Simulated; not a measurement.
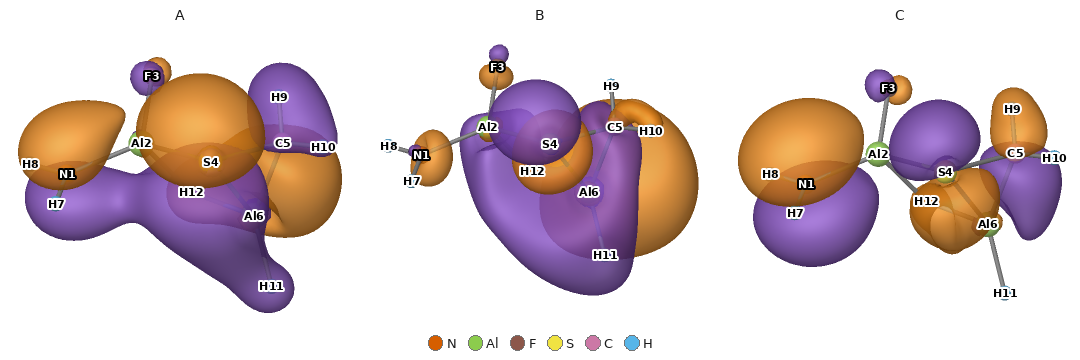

Figure 1: CH$_{6}$Al$_{2}$FNS. Three frontier orbitals at ±0.06 Å⁻³ᐟ² (orange and purple are the two phases), in no order.

All numbers below come from an electronic-structure code, RKS PBE0-D4/6-31G.

```xyz
12

N     0.3556   -2.5901    0.4599
Al    0.4606   -0.8253    0.6687
F     1.0645   -0.1307    2.1163
S     0.9671    0.3575   -1.2799
C     0.3695    2.0670   -0.5452
Al   -1.3447    1.1307   -0.5535
H     0.3512   -3.0569   -0.4345
H     0.3113   -3.2426    1.2286
H     0.9011    2.2948    0.3770
H     0.5437    2.8230   -1.3096
H    -2.6804    1.0936   -1.4100
H    -1.2225    0.0239    0.7163
```

Which picture is the HOMO−1, the HOMO and the LUMO?

A is the HOMO−1 (−7.61 eV). Its weight (Hirshfeld) is mainly on S4 (about 40 %), Al6 (about 15 %), C5 (about 15 %) and N1 (about 15 %). C is the HOMO (−7.17 eV). It lies mainly on N1 (about 60 %) and S4 (about 10 %). B is the LUMO (−1.40 eV). It lies mainly on Al6 (about 60 %), S4 (about 15 %), Al2 (about 10 %) and C5 (about 5 %).

What is the HOMO–LUMO gap?

5.77 eV between the orbital energies.

The PBE0-D4/6-31G relaxation behind this (12 atoms in its input) needed 68 s (wall time) on one thread of AMD EPYC 9R45 (Zen 5), with a peak memory of 0.25 GiB. The host was shared, so the time is rough. The program was a development build.
